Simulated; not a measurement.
# HfMgO: a trial structure relaxed, part 2 of 2

The task: take a trial cell of HfMgO to zero force and stress.

DFT PBE, scalar-relativistic, plane waves, PAW. Earlier steps stand in the parts before.

### 4 Final relaxation

The end of the coarse run is made exact in the group found at a tolerance of 0.06 Å and reduced to its primitive cell.

The input, input.yaml:

```yaml
crystal:
  lattice:
    - [3.0965784156, 0.0, 0.0]
    - [0.0, 3.0965784156, 0.0]
    - [0.0, 0.0, 4.8732473919]
  atoms:
    - { symbol: Mg, position: [0.0, 0.0, 0.1474712124] }
    - { symbol: Hf, position: [0.5, 0.5, 0.595088627] }
    - { symbol: O, position: [0.0, 0.0, 0.7117078905] }
basis:
  ecutwfc: 420
kpoints:
  mp_grid: { grid: [14, 14, 10] }
hamiltonian:
  xc: pbe
scf:
  occupations: { method: gaussian, width: 0.1 }
output:
  forces: true
  stress: true
  eigenvalues: true
  write_density: true
  write_potential: true
  elf: true
  volumetric_format: npy
relax:
  adjacent_minimum: "off"
  f_tol: 0.01
  max_steps: 80
  cell: { stress_tol: 0.05 }
```

On the command line:

```bash
dft run input.yaml --threads 1 --pin off --max-ram 2560MiB --backend cpu --events-out ev --progress --plain --runs-dir out
```

Standard output:

```text
Warning: RAYON_NUM_THREADS=1 ignored (pool sized by the plan → 1); use --threads N
Engine: dft, x86_64-unknown-linux-gnu
Pseudopotentials: kind: paw
Pseudopotential: Mg, paw, valence charge 10, recommended cutoff 420 eV (normal), Mg.paw
Pseudopotential: Hf, paw, valence charge 26, recommended cutoff 420 eV (normal), Hf.paw
Pseudopotential: O, paw, valence charge 6, recommended cutoff 420 eV (normal), O.paw
Functional definition: PBE
  parameter kappa = 0.804
  parameter beta = 0.06672455060314922
  exchange = pbe_x(kappa = kappa, mu = beta*pi^2/3)
  correlation = pbe_c(beta = beta)
Crystal: 3 atoms, lattice volume = 46.729 Å³
Basis set: ecut = 420 eV, 921 PW (Γ), exchange–correlation on 48×48×72 points (8 copies of the dense FFT grid, shifted against one another)
Bands: 26, of which v1, the nominal top of the filled ones, is band 21 counted from 1 (20 counted from 0)
Symmetry: 8 space group operations
Space group: P4mm (ITA 99), of the structure as read, at distance tolerance 3.6e-5 Å
k-points: 216 of 1960 (time reversal used)
Non-local potential: Mg, projectors of the file, l = 0: 3, l = 1: 2, l = 2: 1
Non-local potential: Hf, projectors of the file, l = 0: 3, l = 1: 2, l = 2: 2, l = 3: 3
Non-local potential: O, projectors of the file, l = 0: 2, l = 1: 2, l = 2: 1
PAW form: soft (Blöchl's): semilocal exchange-correlation on the pseudo side does not see the compensation charge
PAW one-centre angular grid: Mg, 110 points (default); XC on 64 Gauss nodes
PAW one-centre angular grid: Hf, 590 points (default); XC on 64 Gauss nodes
PAW one-centre angular grid: O, 110 points (default); XC on 64 Gauss nodes
Initial density: superposition of atomic densities (neutral atoms: chi_scale 0, normalization atom), corrected by the library's trained network
Initial wavefunctions: pseudopotential atomic-orbital guess
Functional: x = pbe(κ = 0.804, μ = 0.2195149727645171), c = pbe(β = 0.06672455060314922)
SCF iter   1: F=—  HF=-18214.302032 eV  |F-HF|=—  |Δ(HF+E_count)|=         —  Δρ=1.02e-2  dr2=5.35e-2  ethr=1.77e-3  ⟨swp⟩=5.1  Hψ=22857  notcnv=0
preconditioner: auto → Kerker (q_TF=auto, 2.680 Å⁻¹)  [metal: Δε(μ)=0.006 eV  Ē_g=13.211 eV  σ=0.100 eV  W_gap=0.03  n_scr=16 (ndim 8)  ℏωp=27.7 eV  f_vac=0.000  D(μ)=1.03/eV (n_scr^D=2)]
SCF iter   2: F=—  HF=-18214.296102 eV  |F-HF|=—  |Δ(HF+E_count)|=   5.93e-3  Δρ=6.32e-3  dr2=2.38e-2  ethr=1.27e-4  ⟨swp⟩=1.4  Hψ=7563  notcnv=0
SCF iter   3: F=—  HF=-18214.292277 eV  |F-HF|=—  |Δ(HF+E_count)|=   3.83e-3  Δρ=1.71e-3  dr2=1.17e-3  ethr=5.66e-5  ⟨swp⟩=2.0  Hψ=6890  notcnv=0  defer=1
SCF iter   4: F=—  HF=-18214.292063 eV  |F-HF|=—  |Δ(HF+E_count)|=   2.14e-4  Δρ=6.13e-4  dr2=1.20e-4  ethr=2.79e-6  ⟨swp⟩=2.0  Hψ=8160  notcnv=0
SCF iter   5: F=—  HF=-18214.292073 eV  |F-HF|=—  |Δ(HF+E_count)|=   1.05e-5  Δρ=2.03e-4  dr2=1.56e-5  ethr=2.85e-7  ⟨swp⟩=2.0  Hψ=9771  notcnv=0
SCF iter   6: F=—  HF=-18214.292040 eV  |F-HF|=—  |Δ(HF+E_count)|=   3.37e-5  Δρ=1.01e-4  dr2=3.93e-6  ethr=3.70e-8  ⟨swp⟩=2.0  Hψ=9806  notcnv=0  defer=9
SCF iter   7: F=—  HF=-18214.292040 eV  |F-HF|=—  |Δ(HF+E_count)|=   5.04e-7  Δρ=3.01e-5  dr2=5.15e-7  ethr=9.35e-9  ⟨swp⟩=2.2  Hψ=8627  notcnv=0  defer=11
SCF iter   8: F=-18214.292040 eV  HF=-18214.292040 eV  |F-HF|=4.87e-9  |Δ(HF+E_count)|=   2.70e-8  Δρ=7.64e-6  dr2=2.76e-8  ethr=2.38e-10  ⟨swp⟩=11.5  Hψ=41758  notcnv=0
SCF 1 converged in 8 iterations: F = -18214.292040 eV  dr2 = 2.76e-8
relax step   1: F+E_penalty+E_count = -18214.29204019 eV  Δ(F+E_penalty+E_count) = +0.000e0 eV  max|allowed force component| = 1.572e-1 eV/Å  Δτ_max = 0.0000 Å  P = -0.195 GPa  Ω = 46.729 Å³  (8 SCF iters, dr2 threshold 1.00e-7 eV, accepted)
Crystal: 3 atoms, lattice volume = 46.190 Å³
Basis set: ecut = 420 eV, 897 PW (Γ), exchange–correlation on 48×48×72 points (8 copies of the dense FFT grid, shifted against one another)
Initial density: handed on by an earlier stage of this run
Initial wavefunctions: those handed on with the density
iter 1 solved again at ethr=1.45e-4 eV; its pass at ethr=3.10e-3 eV (dr2=6.07e-2 eV) is discarded
SCF iter   1: F=—  HF=-18214.305684 eV  |F-HF|=—  |Δ(HF+E_count)|=         —  Δρ=6.62e-3  dr2=6.07e-2  ethr=1.45e-4  ⟨swp⟩=1.0  Hψ=22245  notcnv=0
preconditioner: auto → Kerker (q_TF=auto, 2.685 Å⁻¹)  [metal: Δε(μ)=0.048 eV  Ē_g=13.223 eV  σ=0.100 eV  W_gap=0.26  n_scr=16 (ndim 8)  ℏωp=27.9 eV  f_vac=0.000  D(μ)=0.71/eV (n_scr^D=2)]
SCF iter   2: F=—  HF=-18214.297329 eV  |F-HF|=—  |Δ(HF+E_count)|=   8.36e-3  Δρ=3.67e-3  dr2=2.39e-2  ethr=1.44e-4  ⟨swp⟩=1.5  Hψ=5791  notcnv=0
SCF iter   3: F=—  HF=-18214.293209 eV  |F-HF|=—  |Δ(HF+E_count)|=   4.12e-3  Δρ=2.48e-3  dr2=5.11e-3  ethr=5.68e-5  ⟨swp⟩=2.0  Hψ=9195  notcnv=0
SCF iter   4: F=—  HF=-18214.291224 eV  |F-HF|=—  |Δ(HF+E_count)|=   1.98e-3  Δρ=6.32e-4  dr2=3.58e-4  ethr=1.22e-5  ⟨swp⟩=2.0  Hψ=8315  notcnv=0
SCF iter   5: F=—  HF=-18214.291158 eV  |F-HF|=—  |Δ(HF+E_count)|=   6.65e-5  Δρ=3.67e-4  dr2=8.95e-5  ethr=8.53e-7  ⟨swp⟩=2.0  Hψ=8223  notcnv=0
SCF iter   6: F=—  HF=-18214.291080 eV  |F-HF|=—  |Δ(HF+E_count)|=   7.82e-5  Δρ=1.07e-4  dr2=9.50e-6  ethr=2.13e-7  ⟨swp⟩=2.6  Hψ=9530  notcnv=0
SCF iter   7: F=—  HF=-18214.291079 eV  |F-HF|=—  |Δ(HF+E_count)|=   1.25e-6  Δρ=4.39e-5  dr2=9.16e-7  ethr=2.26e-8  ⟨swp⟩=2.0  Hψ=9950  notcnv=0
SCF iter   8: F=-18214.291078 eV  HF=-18214.291078 eV  |F-HF|=1.85e-7  |Δ(HF+E_count)|=   2.61e-7  Δρ=1.23e-5  dr2=8.33e-8  ethr=7.14e-10  ⟨swp⟩=10.2  Hψ=49078  notcnv=0
SCF 2 converged in 8 iterations: F = -18214.291078 eV  dr2 = 8.33e-8
relax step   2: F+E_penalty+E_count = -18214.29107811 eV  Δ(F+E_penalty+E_count) = +9.621e-4 eV  max|allowed force component| = 1.806e-1 eV/Å  Δτ_max = 0.0314 Å  P = +1.059 GPa  Ω = 46.190 Å³  energy of the carried Pulay correction = +9.749e-4 eV  (8 SCF iters, dr2 threshold 3.00e-7 eV, rejected (line search))
Crystal: 3 atoms, lattice volume = 46.739 Å³
iter 1 solved again at ethr=5.21e-5 eV; its pass at ethr=3.10e-3 eV (dr2=2.19e-2 eV) is discarded
SCF iter   1: F=—  HF=-18214.298843 eV  |F-HF|=—  |Δ(HF+E_count)|=         —  Δρ=3.78e-3  dr2=2.17e-2  ethr=5.21e-5  ⟨swp⟩=1.9  Hψ=24542  notcnv=0
preconditioner: auto → Kerker (q_TF=auto, 2.680 Å⁻¹)  [metal: Δε(μ)=0.009 eV  Ē_g=13.193 eV  σ=0.100 eV  W_gap=0.05  n_scr=16 (ndim 8)  ℏωp=27.7 eV  f_vac=0.000  D(μ)=1.06/eV (n_scr^D=2)]
SCF iter   2: F=—  HF=-18214.295869 eV  |F-HF|=—  |Δ(HF+E_count)|=   2.97e-3  Δρ=2.11e-3  dr2=8.43e-3  ethr=5.17e-5  ⟨swp⟩=1.0  Hψ=5625  notcnv=0
SCF iter   3: F=—  HF=-18214.294216 eV  |F-HF|=—  |Δ(HF+E_count)|=   1.65e-3  Δρ=1.27e-3  dr2=1.38e-3  ethr=2.01e-5  ⟨swp⟩=2.1  Hψ=6859  notcnv=0
SCF iter   4: F=—  HF=-18214.293854 eV  |F-HF|=—  |Δ(HF+E_count)|=   3.62e-4  Δρ=3.70e-4  dr2=1.04e-4  ethr=3.29e-6  ⟨swp⟩=2.0  Hψ=8259  notcnv=0
SCF iter   5: F=—  HF=-18214.293818 eV  |F-HF|=—  |Δ(HF+E_count)|=   3.59e-5  Δρ=2.08e-4  dr2=3.20e-5  ethr=2.48e-7  ⟨swp⟩=2.0  Hψ=8222  notcnv=0
SCF iter   6: F=—  HF=-18214.293772 eV  |F-HF|=—  |Δ(HF+E_count)|=   4.64e-5  Δρ=6.68e-5  dr2=4.08e-6  ethr=7.63e-8  ⟨swp⟩=2.9  Hψ=9859  notcnv=0
SCF iter   7: F=—  HF=-18214.293769 eV  |F-HF|=—  |Δ(HF+E_count)|=   2.41e-6  Δρ=2.00e-5  dr2=2.87e-7  ethr=9.72e-9  ⟨swp⟩=2.0  Hψ=8190  notcnv=0
SCF iter   8: F=—  HF=-18214.293769 eV  |F-HF|=—  |Δ(HF+E_count)|=   1.12e-7  Δρ=7.55e-6  dr2=3.05e-8  ethr=6.84e-10  ⟨swp⟩=2.0  Hψ=9677  notcnv=0
SCF iter   9: F=—  HF=-18214.293769 eV  |F-HF|=—  |Δ(HF+E_count)|=   6.25e-9  Δρ=1.69e-6  dr2=1.26e-9  ethr=7.26e-11  ⟨swp⟩=2.0  Hψ=9948  notcnv=0
SCF iter  10: F=—  HF=-18214.293769 eV  |F-HF|=—  |Δ(HF+E_count)|=  5.20e-10  Δρ=8.23e-7  dr2=3.14e-10  ethr=3.00e-12  ⟨swp⟩=2.0  Hψ=9992  notcnv=0
SCF iter  11: F=—  HF=-18214.293769 eV  |F-HF|=—  |Δ(HF+E_count)|=  1.49e-10  Δρ=2.65e-7  dr2=2.54e-11  ethr=1.00e-12  ⟨swp⟩=4.4  Hψ=29795  notcnv=0
SCF iter  12: F=-18214.293769 eV  HF=-18214.293769 eV  |F-HF|=2.18e-11  |Δ(HF+E_count)|=  7.28e-12  Δρ=9.23e-8  dr2=3.59e-12  ethr=1.00e-12  ⟨swp⟩=5.0  Hψ=24476  notcnv=0
SCF 3 converged in 12 iterations: F = -18214.293769 eV  dr2 = 3.59e-12
relax step   3: F+E_penalty+E_count = -18214.29376907 eV  Δ(F+E_penalty+E_count) = -1.729e-3 eV  max|allowed force component| = 3.701e-2 eV/Å  Δτ_max = 0.0155 Å  P = -0.370 GPa  Ω = 46.739 Å³  energy of the carried Pulay correction = -1.897e-5 eV  (12 SCF iters, accepted)
[... 11 lines left out ...]
relax step   4: F+E_penalty+E_count = -18214.29427156 eV  Δ(F+E_penalty+E_count) = -5.025e-4 eV  max|allowed force component| = 3.375e-2 eV/Å  Δτ_max = 0.0019 Å  P = +0.086 GPa  Ω = 46.599 Å³  energy of the carried Pulay correction = +2.338e-4 eV  (6 SCF iters, dr2 threshold 3.00e-7 eV, accepted)
[... 8 lines left out ...]
relax step   5: F+E_penalty+E_count = -18214.29435666 eV  Δ(F+E_penalty+E_count) = -8.510e-5 eV  max|allowed force component| = 1.878e-2 eV/Å  Δτ_max = 0.0017 Å  P = +0.072 GPa  Ω = 46.599 Å³  energy of the carried Pulay correction = +2.333e-4 eV  (5 SCF iters, dr2 threshold 7.12e-8 eV, accepted)
[... 10 lines left out ...]
relax step   6: F+E_penalty+E_count = -18214.29435892 eV  Δ(F+E_penalty+E_count) = -2.262e-6 eV  max|allowed force component| = 4.199e-4 eV/Å  Δτ_max = 0.0019 Å  P = +0.004 GPa  Ω = 46.619 Å³  energy of the carried Pulay correction = +1.973e-4 eV  (6 SCF iters, dr2 threshold 2.75e-8 eV, accepted)
Initial wavefunctions: pseudopotential atomic-orbital guess (no wavefunctions were taken with the density)
iter 1 solved again at ethr=2.06e-8 eV; its pass at ethr=3.10e-3 eV (dr2=8.63e-6 eV) is discarded
SCF iter   1: F=—  HF=-18214.294221 eV  |F-HF|=—  |Δ(HF+E_count)|=         —  Δρ=1.38e-5  dr2=1.81e-8  ethr=2.06e-8  ⟨swp⟩=3.9  Hψ=38262  notcnv=0
preconditioner: auto → Kerker (q_TF=auto, 2.681 Å⁻¹)  [metal: Δε(μ)=0.010 eV  Ē_g=13.204 eV  σ=0.100 eV  W_gap=0.06  n_scr=16 (ndim 8)  ℏωp=27.7 eV  f_vac=0.000  D(μ)=1.01/eV (n_scr^D=2)]
SCF iter   2: F=—  HF=-18214.294179 eV  |F-HF|=—  |Δ(HF+E_count)|=   4.20e-5  Δρ=6.80e-6  dr2=7.00e-9  ethr=4.31e-11  ⟨swp⟩=3.0  Hψ=13980  notcnv=0
SCF iter   3: F=—  HF=-18214.294179 eV  |F-HF|=—  |Δ(HF+E_count)|=   3.34e-9  Δρ=3.90e-6  dr2=2.31e-9  ethr=1.67e-11  ⟨swp⟩=2.0  Hψ=7417  notcnv=0
SCF iter   4: F=—  HF=-18214.294179 eV  |F-HF|=—  |Δ(HF+E_count)|=   2.06e-9  Δρ=7.42e-7  dr2=2.07e-10  ethr=5.50e-12  ⟨swp⟩=2.0  Hψ=9715  notcnv=0
SCF iter   5: F=—  HF=-18214.294179 eV  |F-HF|=—  |Δ(HF+E_count)|=  1.38e-10  Δρ=3.82e-7  dr2=1.08e-10  ethr=1.00e-12  ⟨swp⟩=2.1  Hψ=8924  notcnv=0
SCF iter   6: F=-18214.294179 eV  HF=-18214.294179 eV  |F-HF|=7.28e-12  |Δ(HF+E_count)|=  3.64e-12  Δρ=2.14e-7  dr2=2.71e-11  ethr=1.00e-12  ⟨swp⟩=4.9  Hψ=26808  notcnv=0
SCF 7 converged in 6 iterations: F = -18214.294179 eV  dr2 = 2.71e-11
relax step   7: F+E_penalty+E_count = -18214.29417910 eV  Δ(F+E_penalty+E_count) = +1.798e-4 eV  max|allowed force component| = 4.170e-4 eV/Å  Δτ_max = 0.0000 Å  P = -0.005 GPa  Ω = 46.619 Å³  stress off target by 7.16e-3 GPa  SCF on the basis re-selected at this cell (its energy is not comparable with the rows above)  (6 SCF iters)
basis re-selected at this cell: Δ(F+E_penalty+E_count) = +1.798e-4 eV, ΔP = -0.009 GPa vs the last step (what re-selecting the basis moved, of the pressure what is left beyond the Pulay correction that the steps carried, after the strain that the cell walked since its last selection, with what the two solves' SCF thresholds leave and, on support functions, any second-order correction that the steps lacked; it is no measure of the basis error at this ecutwfc). This SCF's stress stands 7.16e-3 GPa from its target on what of the cell is left free (relax.cell.stress_tol is 5.00e-2 GPa) and its largest allowed force component is 4.17e-4 eV/Å (relax.f_tol is 1.00e-2 eV/Å): within both
SCF converged after 6 iterations
Free energy (F): -18214.294179 eV
Harris-Foulkes:  -18214.294179 eV  (|F-HF|=7.28e-12)
Internal energy: -18214.289111 eV  (E = F + TS)
E sigma→0 (E₀):  -18214.291645 eV
Entropy (-TS):   -0.005068 eV (-1.689 meV/atom)
Fermi energy:    14.356639 eV
--- Per-component energies (eV) ---
  E_band       = -378.482602
  E_kinetic    = 674.780773
  E_local      = -7971.602945  (includes V_loc(G=0)·N_el)
  E_nonlocal   = -1101.236055
  E_hartree    = 3526.940674
  E_xc         = -402.707421
  E_vxc        = -397.851303  (∫ρ·V_xc dr)
  E_paw        = -7376.208102  (= ΣΔE_a)
  E_vpaw       = 1363.543258  (= ΣTr[D̂ρ^β])
  E_aug_tail   = 0.002430  (compensation charges beyond the density's cutoff)
  E_ewald      = -5564.258466
  E_smearing   = -0.005068  (= −TS)
  E_closure    = 0.000000  (closes the sum)
  Σ components = -18214.294179   (vs F -18214.294179, Δ=0.00e0)
--- Forces (eV/Å), atoms counted from 1 ---
  atom   1  Mg     0.00000000    -0.00000000     0.00042416
  atom   2  Hf     0.00000000     0.00000000    -0.00025809
  atom   3  O     -0.00000000    -0.00000000    -0.00014447
  max |Σ_I F_I| component: 2.16e-5 eV/Å
--- Stress (GPa, compression-positive) ---
       -0.007158       0.000000      -0.000000
        0.000000      -0.007158      -0.000000
       -0.000000      -0.000000      -0.000526
  P = ⅓ Tr σ = -0.0049 GPa (-0.049 kbar)
--- Band table (eV; the first three rows and the last of 216) ---
  k-point 0: bands = ["-61.0437", "-48.3300", "-27.8234", "-27.7735", "-27.7735", "-17.1222", "-16.7659", "-16.7659", "-6.4977", "1.7023", "1.7200", "1.7200", "1.7531", "1.7623", "1.7909", "1.7909", "7.2171", "8.9455", "9.0409", "9.0409", "12.3241", "16.6323", "17.6009", "17.6009", "17.8004", "18.3823"]
  k-point 1: bands = ["-61.0437", "-48.3300", "-27.8234", "-27.7735", "-27.7735", "-17.1227", "-16.7659", "-16.7659", "-6.4955", "1.7023", "1.7201", "1.7201", "1.7531", "1.7623", "1.7909", "1.7909", "7.1254", "9.0408", "9.0408", "9.1272", "12.3296", "16.4797", "17.3709", "17.5803", "17.5803", "18.3832"]
  k-point 2: bands = ["-61.0437", "-48.3300", "-27.8234", "-27.7735", "-27.7735", "-17.1240", "-16.7659", "-16.7659", "-6.4896", "1.7022", "1.7201", "1.7201", "1.7530", "1.7623", "1.7909", "1.7909", "6.9340", "9.0395", "9.0395", "9.5862", "12.3443", "15.7281", "17.0598", "17.5274", "17.5274", "18.3856"]
  k-point 215: bands = ["-61.0406", "-48.2714", "-27.8186", "-27.7957", "-27.7957", "-17.2654", "-17.2654", "-16.9818", "-6.1945", "1.7092", "1.7092", "1.7238", "1.7548", "1.8003", "1.8030", "1.8030", "7.6404", "7.6404", "8.0053", "13.6561", "13.6561", "16.1287", "17.1733", "17.5974", "20.0732", "20.0732"]
--- Relaxed structure (6 steps of the walk, 5 accepted, 1 SCFs on fresh bases) ---
  F+E_penalty+E_count = -18214.29417910 eV   max|allowed force component| = 4.170e-4 eV/Å   (the final SCF, on the basis selected at the relaxed cell)
  cell:  # Å, volume = 46.6191 Å³
    - [3.0935129103215817, 0.0, -9.851718465761876e-33]
    - [0.0, 3.0935129103215817, 0.0]
    - [-1.5504164556964606e-32, 0.0, 4.871465873301607]
  atoms:
    - { symbol: Mg, position: [-1.0877719771871484e-33, 0.0, 0.14832062084011732] }
    - { symbol: Hf, position: [0.49999999999999994, 0.49999999999999994, 0.591715356849618] }
    - { symbol: O, position: [8.072447192228628e-34, 0.0, 0.7142317522102647] }
```

Run time: 4 min. Hardware: 1 thread of Intel Xeon Platinum 8259CL at 2.50GHz (Skylake/Cascade Lake), shared host; peak memory 0.58 GiB.

Step by step:

```csv
step,energy from step 1 (eV/cell),largest force component (eV/Å),pressure (GPa),volume (Å³)
1,0.0000,0.1572,-0.19,46.73
2,0.0010,0.1806,1.06,46.19
3,-0.0017,0.0370,-0.37,46.74
4,-0.0022,0.0337,0.09,46.60
5,-0.0023,0.0188,0.07,46.60
6,-0.0023,0.0004,0.00,46.62
7,-0.0021,0.0004,0.00,46.62
```

Step 1 is the start. Step 7 repeats the geometry before it on a plane-wave basis chosen anew for that cell, so its energy need not be comparable with the rows above. Step 2 was tried and not accepted.

|  | before | after | change |
| --- | --- | --- | --- |
| a (Å) | 3.097 | 3.094 | -0.1 % |
| b (Å) | 3.097 | 3.094 | -0.1 % |
| c (Å) | 4.873 | 4.871 | 0.0 % |
| volume (Å³/atom) | 15.58 | 15.54 | -0.2 % |
| shortest distance (Å) | 2.124 | 2.115 | -0.4 % |
| space group (0.01 Å) | P4mm | P4mm | same |

The run keeps the 8 symmetry operations of the start, so it could not have lowered the symmetry.

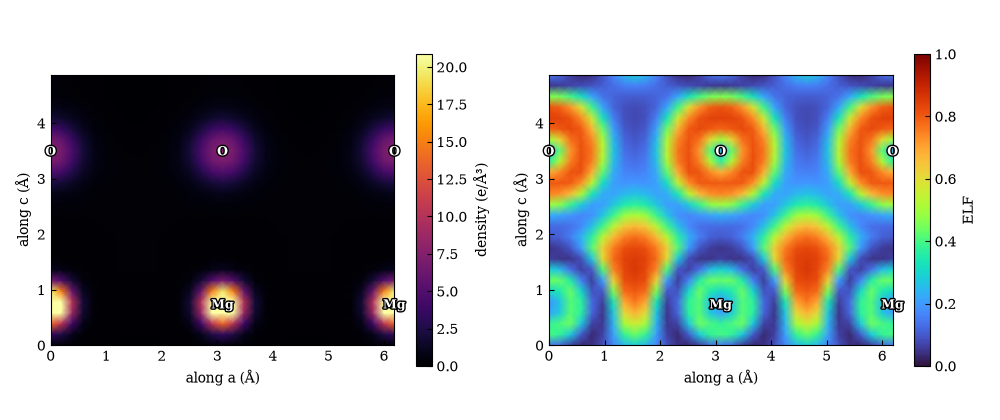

Density (left) and ELF (right) in a lattice plane of the grid's cell (edges 3.09 and 4.87 Å, at 0.000 of the third edge), which holds Mg and O. Only atoms in the plane are labelled; the density scale stops at 20.87 e/Å³. Both are smooth fields of the valence electrons: close to the nuclei they are not physical.

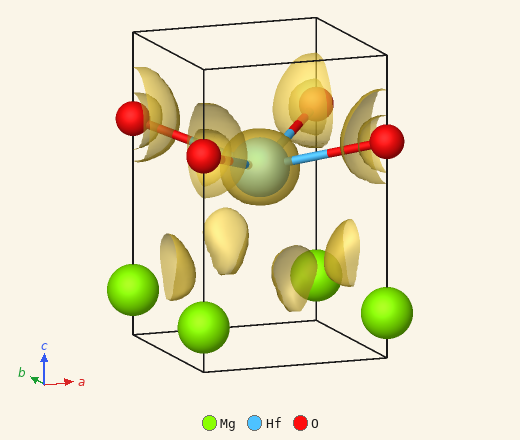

Surface of ELF = 0.78, drawn in one cell.

Outside the cores ELF peaks at 0.86 between the atoms, 1.7 Å from Mg; 0.84 in the shell around O, 0.6 Å from O.

### 5 What came out

The summary covers parts 1 to 2. Changes of volume or cell count from the first structure of part 1.

```
                                                              quantity                                                                      value
                                symmetry at the end (tolerance 0.05 Å)                                                  space group P4mm (No. 99)
                                                     conventional cell  a = 3.094 Å, b = 3.094 Å, c = 4.871 Å, α = 90.00°, β = 90.00°, γ = 90.00°
                                                                volume                                                              15.54 Å³/atom
energy over the elements (uncorrected; H, N, O, F and Cl as molecules)                                                              -1.39 eV/atom
                                                       gap on the mesh                                                               none (metal)
```

In words: The space group P4mm (No. 99) is kept, and the volume per atom shrinks by 13.1 % from the first guess. It lies below the elements, which doesn't yet make it stable: competing phases were not computed in this session. No finished test with a distortion of lower symmetry is shown, so the end may be a saddle point. Spin-orbit coupling is left out for Hf.
